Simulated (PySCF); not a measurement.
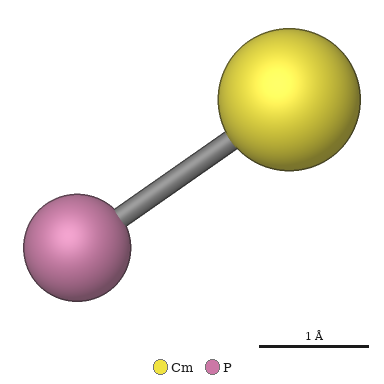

A diatomic species, drawn at its SCS-MP2/ANO-RCC-VDZP (ROHF) bond length. State: neutral, octet. Singly occupied orbitals: π↑↑ δ↑↑ φ↑↑ σ↑. Program: PySCF 2.14.0; spin-free X2C-1e, Gaussian nucleus.

Give the equilibrium distance, the harmonic wavenumber and the dissociation energy to ground-configuration atoms with MP2/ANO-RCC-VDZP (ROHF); SCS-MP2/ANO-RCC-VDZP (ROHF).

The species is CmP.

| level | r_e (Å) | ω_e (cm⁻¹) | D_e (eV) |
| --- | --- | --- | --- |
| MP2/ANO-RCC-VDZP (ROHF) | 2.377 | 428 | 2.57 |
| SCS-MP2/ANO-RCC-VDZP (ROHF) | 2.393 | 420 | 2.36 |

The run warned: the curve is not smooth near the minimum.
